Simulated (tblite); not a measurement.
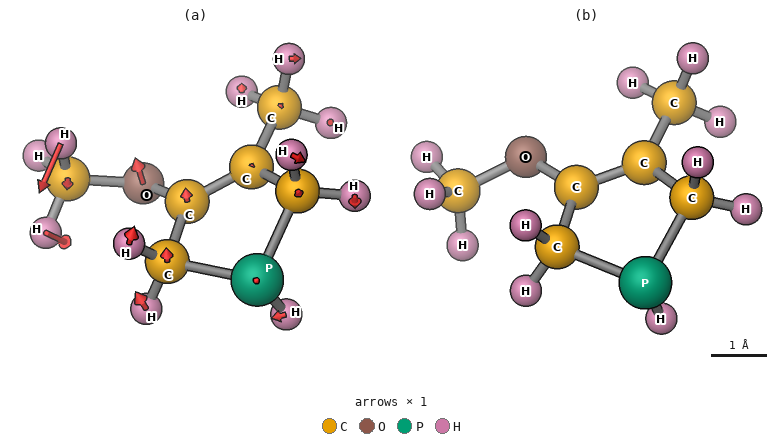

The structure of C6H11OP before (left) and after (right) a relaxation, at one scale. The red arrows give the displacements, at their true length.

The picture is a ball-and-stick view, seen at a tilt.

Computed with GFN2-xTB geometry optimisation, gas phase in tblite 0.8.0. 

Describe what moved and what it gained.

Answer. After 135 geometry steps the energy has fallen by 33.2 kJ/mol. The atom that moves furthest after the best rigid fit is an H atom (1.02 Å). By element the largest moves are H 1.02 Å, O 0.62 Å, C 0.32 Å, P 0.12 Å. Some distances before and after: C–P 1.826 → 1.861 Å, C–O 1.439 → 1.405 Å, C–C 1.359 → 1.334 Å, C–C 1.485 → 1.507 Å. Among the angles between lasting bonds that change: C–P–C 98.1° → 90.7°, C–C–P 99.1° → 106.3°, C–O–C 113.4° → 118.3°. Groups turn about C–O by about 55°. The run took 1 s on 1 thread of Arm Neoverse V1 (shared host).
